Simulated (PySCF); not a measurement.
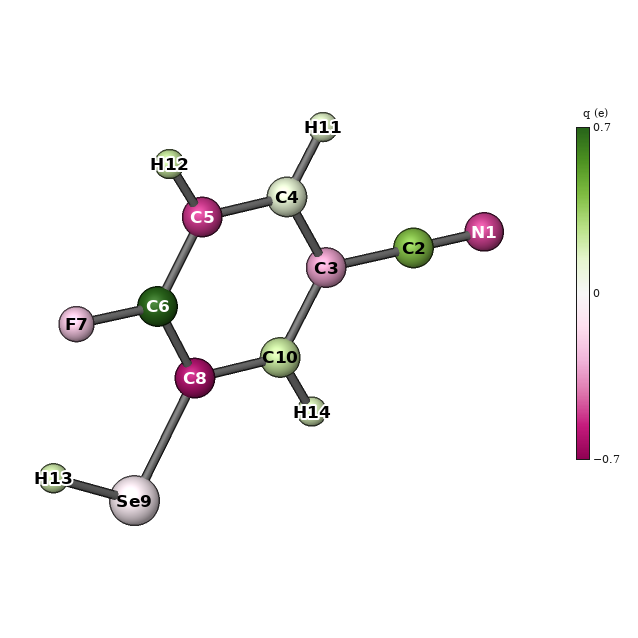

Atoms are coloured by their ESP-fitted charges. Computed geometry: PBE0-D3(BJ)/def2-SVP optimisation. No frequency run is at hand to confirm it as a minimum. Properties computed with PBE0/pcSseg-1 in chloroform (IEF-PCM) (PySCF 2.14.0).

List the ESP-fitted charges.

```tsv
atom	value (e)
N1	−0.50
C2	0.41
C3	−0.32
C4	0.12
C5	−0.52
C6	0.69
F7	−0.23
C8	−0.61
Se9	−0.07
C10	0.23
H11	0.15
H12	0.24
H13	0.21
H14	0.19
```

The PBE0/pcSseg-1 NMR shielding run behind this (14 atoms in its input) took 63 s of wall time on one thread (processor not recorded).
